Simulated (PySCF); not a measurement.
NMR shielding calculation, with input and output: C4H11NO3Si

- system: C4H11NO3Si
- method: GIAO PBE0/pcSseg-1 NMR shielding, non-relativistic, gas phase (PySCF 2.14.0)

The geometry comes from this level: GFN2-xTB. It belongs to a series of runs on one base structure; here: constitutional isomer. Figures and captions count atoms from 1; the log counts them from 0 in places.

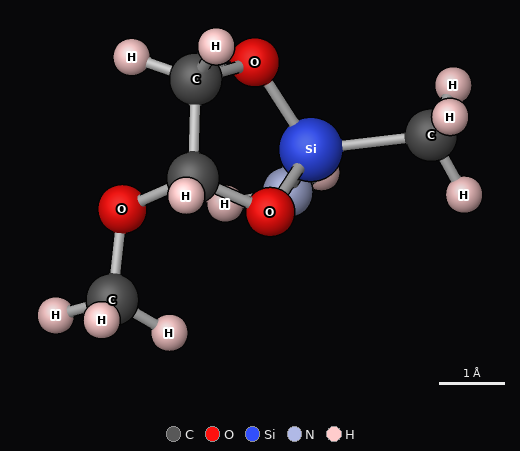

*The input geometry (ball-and-stick view, seen at a tilt).*

Bond lengths as drawn: C–C 1.54 Å, C–H 1.08 to 1.10 Å, C–O 1.38 to 1.41 Å, C–Si 1.88 Å, H–N 1.00 to 1.01 Å, N–Si 1.72 Å and O–Si 1.65 Å.

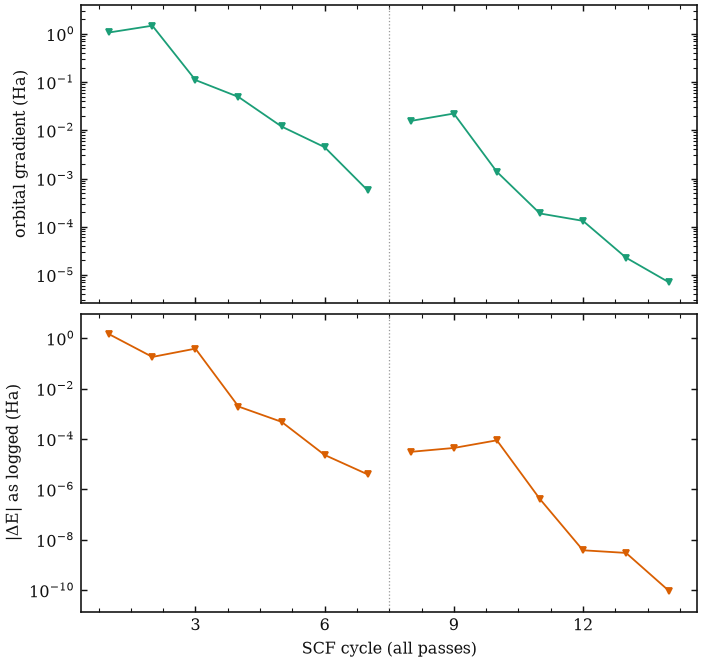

*Convergence of the self-consistent field: orbital gradient and size of the energy change against the SCF cycle. The dotted line marks the change from a coarse to the final integration grid.*

The first 7 cycles use a coarse grid, the final grid takes over at cycle 8, and the field converges after 14 cycles in all.

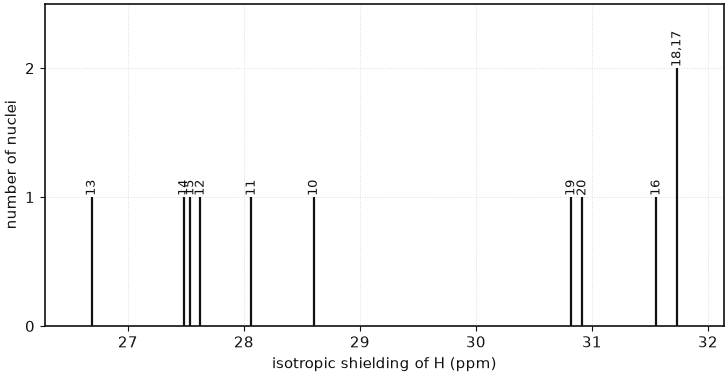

*Isotropic shieldings of the hydrogen nuclei in this fixed geometry, labelled by atom number; shielding grows to the right, so chemical shift grows to the left.*

The least shielded is H13 (26.7 ppm), the most shielded H17 (31.7 ppm).

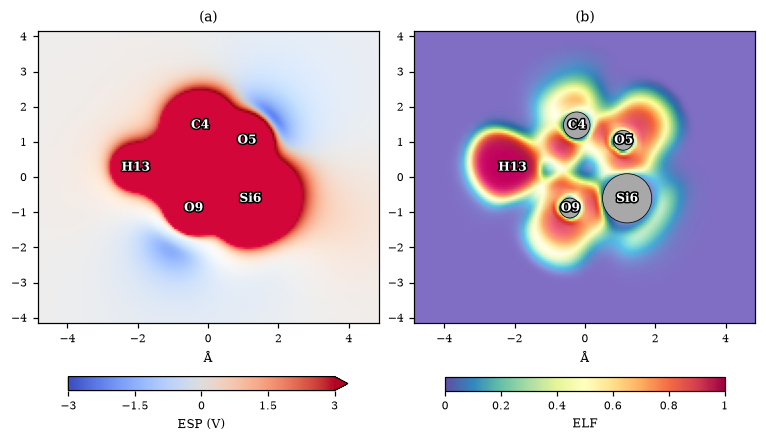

*(a) electrostatic potential; (b) electron localisation function on the plane of atoms O5, Si6 and O9. Grey discs, where drawn, cover atomic cores.*

The section cuts through C, O, Si and H sites. C–O (1.39 Å): the ELF peaks at about 0.90 between the atoms, which marks a shared but strongly polarised pair. Si–O (1.65 Å): the ELF peaks at about 0.90 between the atoms, which marks a shared but strongly polarised pair.

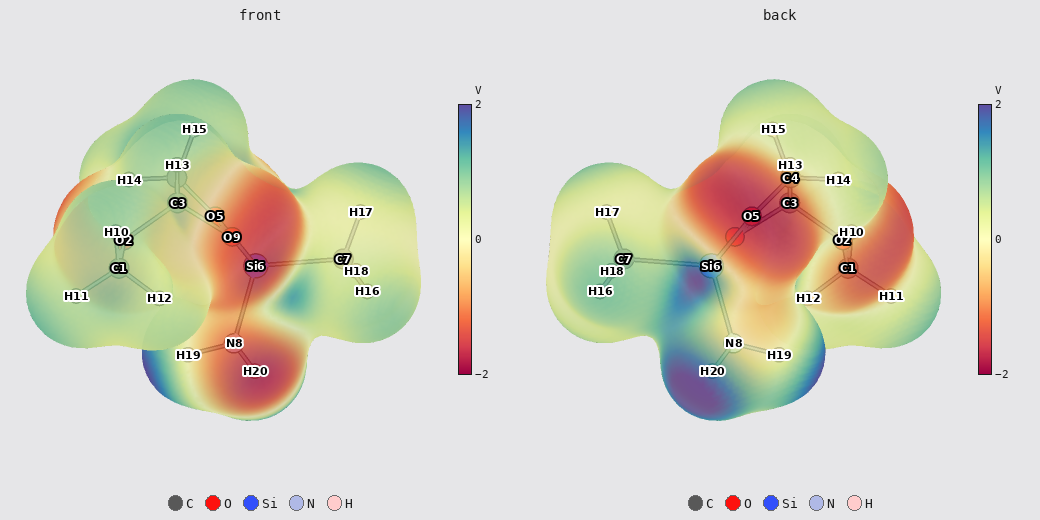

*The molecular electrostatic potential painted on the density surface at 0.004 e/bohr³, seen at a tilt and from behind; red is negative and blue positive.*

Its dipole moment is 0.61 D.

The input and output of the run follow.

Input
```
{"job": {"kind": "nmr", "xc": "PBE0", "basis": "pcSseg-1"}, "charge": 0, "multiplicity": 1}
C      2.677046    -0.087831    -0.859863
O      1.704112    -0.989541    -0.370605
C      1.075870    -0.553937     0.796733
C      0.032958    -1.625570     1.170438
O     -1.201305    -1.208492     0.679810
Si    -1.148452     0.348096     0.126051
C     -2.381367     1.488458     0.975976
N     -1.280231     0.526967    -1.580743
O      0.406172     0.640255     0.605876
H      3.474850     0.053193    -0.121641
H      3.084045    -0.539977    -1.761420
H      2.226594     0.880392    -1.092932
H      1.824277    -0.398339     1.593104
H      0.313951    -2.571383     0.702984
H     -0.026863    -1.744690     2.256223
H     -2.281159     2.495418     0.592463
H     -2.247166     1.518994     2.051226
H     -3.390556     1.153447     0.770922
H     -0.681551    -0.022442    -2.178687
H     -2.186371     0.647659    -1.997736
```

The first line tells a small driver script what to run in PySCF; the rest is the geometry in Å.

Run as:
```bash
OMP_NUM_THREADS=1 python <driver script> task.json out
```

Output
```
coarse grid: 17112 points
cycle   1  E = -728.1194579601  dE =  1.424e+00  |g| = 1.068e+00  |ddm| = 3.978e+00
cycle   2  E = -727.9395372783  dE =  1.799e-01  |g| = 1.475e+00  |ddm| = 1.805e+00
cycle   3  E = -728.3236100676  dE = -3.841e-01  |g| = 1.102e-01  |ddm| = 1.147e+00
cycle   4  E = -728.3255430081  dE = -1.933e-03  |g| = 4.915e-02  |ddm| = 9.890e-02
cycle   5  E = -728.3260205470  dE = -4.775e-04  |g| = 1.198e-02  |ddm| = 3.827e-02
cycle   6  E = -728.3260436902  dE = -2.314e-05  |g| = 4.466e-03  |ddm| = 1.104e-02
cycle   7  E = -728.3260476006  dE = -3.910e-06  |g| = 5.678e-04  |ddm| = 3.428e-03
final grid: 160472 points
cycle   8  E = -728.4070571990  dE = -3.070e-05  |g| = 1.562e-02  |ddm| = 2.707e-02
cycle   9  E = -728.4070134135  dE =  4.379e-05  |g| = 2.222e-02  |ddm| = 2.179e-02
cycle  10  E = -728.4071015306  dE = -8.812e-05  |g| = 1.379e-03  |ddm| = 1.340e-02
cycle  11  E = -728.4071019407  dE = -4.101e-07  |g| = 1.884e-04  |ddm| = 1.217e-03
cycle  12  E = -728.4071019445  dE = -3.801e-09  |g| = 1.324e-04  |ddm| = 2.144e-04
cycle  13  E = -728.4071019475  dE = -2.985e-09  |g| = 2.282e-05  |ddm| = 1.059e-04
cycle  14  E = -728.4071019476  dE = -9.186e-11  |g| = 7.015e-06  |ddm| = 2.329e-05
converged SCF energy = -728.4071019476

GIAO shielding tensors (ppm)
atom      isotropic    diamagn.    paramagn.     s11        s22        s33       span
  0 C      130.745     245.525    -114.781     97.949    111.539    182.746     84.796
  1 O      251.170     400.120    -148.950    180.195    248.773    324.543    144.348
  2 C       84.770     246.403    -161.633     62.942     85.080    106.290     43.348
  3 C      112.381     245.039    -132.658     87.231    107.285    142.626     55.395
  4 O      288.648     398.778    -110.129    227.902    284.554    353.488    125.586
  5 Si     351.809     883.588    -531.779    331.248    352.685    371.495     40.247
  6 C      191.795     255.691     -63.896    182.917    192.538    199.930     17.013
  7 N      232.549     320.896     -88.347    205.879    217.702    274.066     68.186
  8 O      237.506     400.939    -163.432    201.376    231.984    279.159     77.783
  9 H       28.601      28.738      -0.137     24.640     25.872     35.291     10.651
 10 H       28.065      29.021      -0.956     24.119     25.611     34.465     10.347
 11 H       27.625      31.262      -3.637     22.713     27.298     32.864     10.150
 12 H       26.687      31.602      -4.915     22.607     25.681     31.772      9.165
 13 H       27.483      30.114      -2.631     23.320     26.558     32.570      9.250
 14 H       27.536      29.731      -2.195     22.481     26.133     33.994     11.513
 15 H       31.554      30.838       0.716     26.829     29.174     38.660     11.831
 16 H       31.745      31.098       0.647     26.837     29.266     39.133     12.296
 17 H       31.723      29.400       2.323     27.181     29.172     38.815     11.634
 18 H       30.820      34.062      -3.242     23.063     27.892     41.504     18.441
 19 H       30.916      31.299      -0.383     24.074     27.035     41.640     17.566
```

Key numbers

- outcome: converged
- total energy: −728.407102 hartree
- HOMO: −7.36 eV
- LUMO: 1.21 eV
- dipole moment: 0.61 D
- isotropic shielding, C: 84.8 to 191.8 ppm
- isotropic shielding, O: 237.5 to 288.6 ppm
- isotropic shielding, Si: 351.8 ppm
- isotropic shielding, N: 232.5 ppm
- isotropic shielding, H: 26.7 to 31.7 ppm
- hardware: 1 CPU thread, shared host
- wall time: 60 s
- peak memory: 1 GiB

Hardware: one thread of Arm Neoverse V1. The machine was shared with other jobs.
